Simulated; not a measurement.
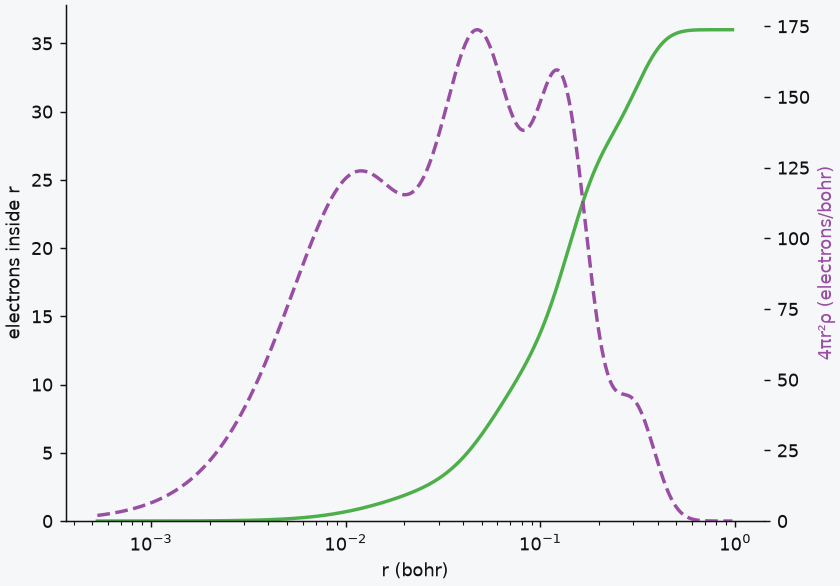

The americium ion Am⁵⁹⁺ in the configuration [Kr]. Computed with the in-house radial solver: non-relativistic Kohn-Sham, PBE, spin-polarised, spherical densities, point nucleus.

The plot shows the number of electrons inside radius r (solid) and the radial density 4πr²ρ (dashed).

### What does the plot show?

The count levels off at 36 electrons. Half of them lie within 0.127 bohr, 90 % within 0.327 bohr and 99 % within 0.482 bohr. The radial density has minima at 0.0202 and 0.0818 bohr, where the count stands at 1.9 and 11.2; these part the shells that the density resolves.

Time and hardware: the run behind this needed 0.12 s of wall time on one thread (processor not recorded).
